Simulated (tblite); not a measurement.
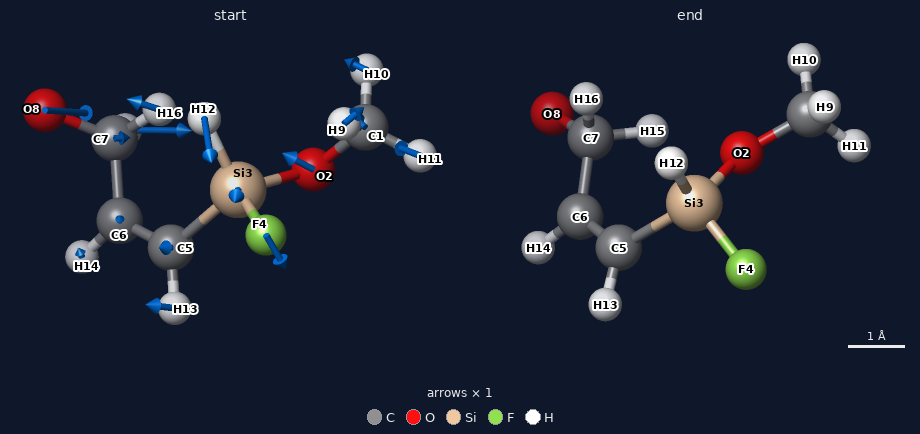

The structure of C4H8FO2Si (multiplicity 2) before (left) and after (right) a relaxation, at one scale. The blue arrows give the displacements, at their true length.

Style: ball-and-stick. Shown at a tilt.

All numbers below come from tblite, GFN2-xTB geometry optimisation, gas phase. 

Summarise the run.

After 150 geometry steps the energy has fallen by 0.948 eV. O8 moves most after the best rigid fit: 1.74 Å. By element the largest moves are O 1.74 Å, H 1.42 Å, F 0.84 Å, C 0.46 Å, Si 0.44 Å. Among the contacts that change: O2–Si3 1.725 → 1.614 Å, C7–O8 1.395 → 1.305 Å, Si3–F4 1.685 → 1.614 Å, C1–H10 1.126 → 1.091 Å. Bond angles that change, for instance: C1–O2–Si3 107.3° → 131.4°, H15–C7–H16 107.7° → 98.3°, C6–C7–O8 112.1° → 118.8°. Among other motions, groups turn about C6–C7 by about 60°, Si3–C5 by about 50°, C1–O2 by about 20°. The run took 0.94 s on 1 thread of Arm Neoverse V2, with other jobs on the host.
